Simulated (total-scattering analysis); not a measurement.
# Heat capacity and thermal expansion of fcc Al

500 atoms of fcc Al were heated step by step at zero pressure. The method: classical molecular dynamics, Finnis-Sinclair Al potential (Mendelev, file Al_mm.eam.fs of the LAMMPS distribution). Each point is an average over 5.2 ps; the energy holds the mean potential energy and 3/2 kT of motion.

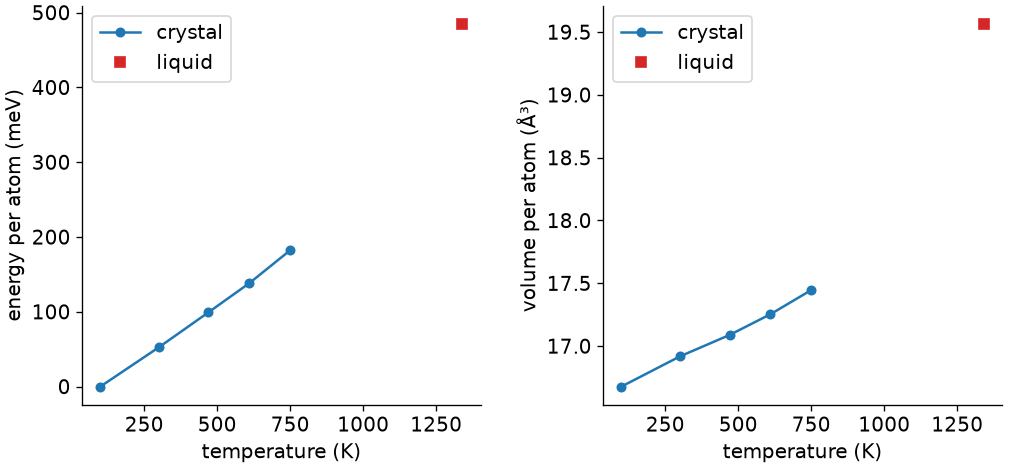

In the crystal the energy rises in a nearly straight line. Up to 470 K its slope is 3.11 k per atom (k is Boltzmann's constant). Classical mechanics gives 3 k for atoms on harmonic springs, half in motion and half in the springs: the rule of Dulong and Petit. Quantum effects, which this run leaves out, would lower it at low temperature. The volume per atom grows with it. A straight line up to 470 K means a linear expansion coefficient of 22 × 10⁻⁶ per K (a third of the relative slope of the volume). That is this potential's value, not a measured one. The crystal still holds at 750 K, and the run at 1340 K is liquid. A periodic crystal has no surface where melting could begin and overheats, so these runs only say that the potential's melting point lies below 1340 K.

```
T (K)    state  energy from the first point (meV/atom)  volume (Å³/atom)
  100  crystal                                     0.0            16.678
  300  crystal                                    52.5            16.918
  470  crystal                                    99.2            17.088
  610  crystal                                   138.2            17.253
  750  crystal                                   182.2            17.446
 1340   liquid                                   485.0            19.566
```

Unless a measurement is named, the values are calculated.

Measured cost: 56 s on 1 thread of Arm Neoverse V1, shared host (LAMMPS, dynamics of 58013 steps in all, Al, 500 atoms).
